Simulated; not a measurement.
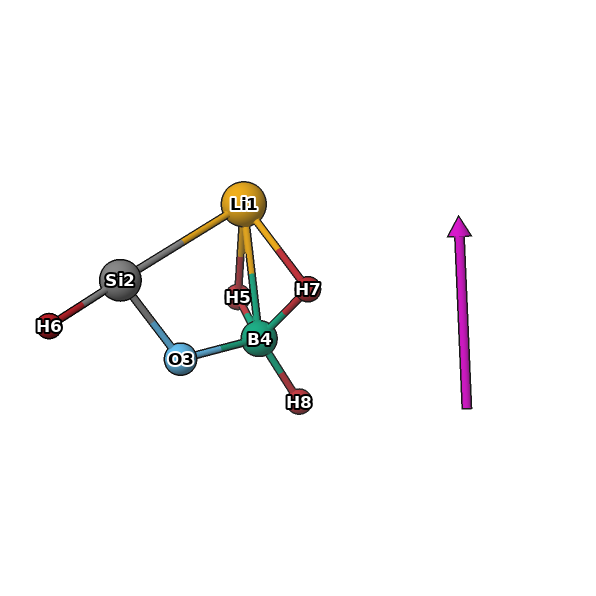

The arrow beside the molecule shows the direction of the dipole moment, from the negative to the positive end (its length means nothing). The geometry was computed by an optimisation with PBE-D4/def2-SVP. No frequency run is at hand to confirm it as a minimum. Properties computed with RKS PBE-D4/def2-SVP.

Q: How large is the dipole moment?

A: 5.16 D; it points from the side of H8 to the side of Li1 (the outermost atoms at the two ends).

Run time: the run behind this (8 atoms in its input) needed 33 s (wall time) on 2 threads of Arm Neoverse V2. The host was shared, so the time is rough. The program was a development build.
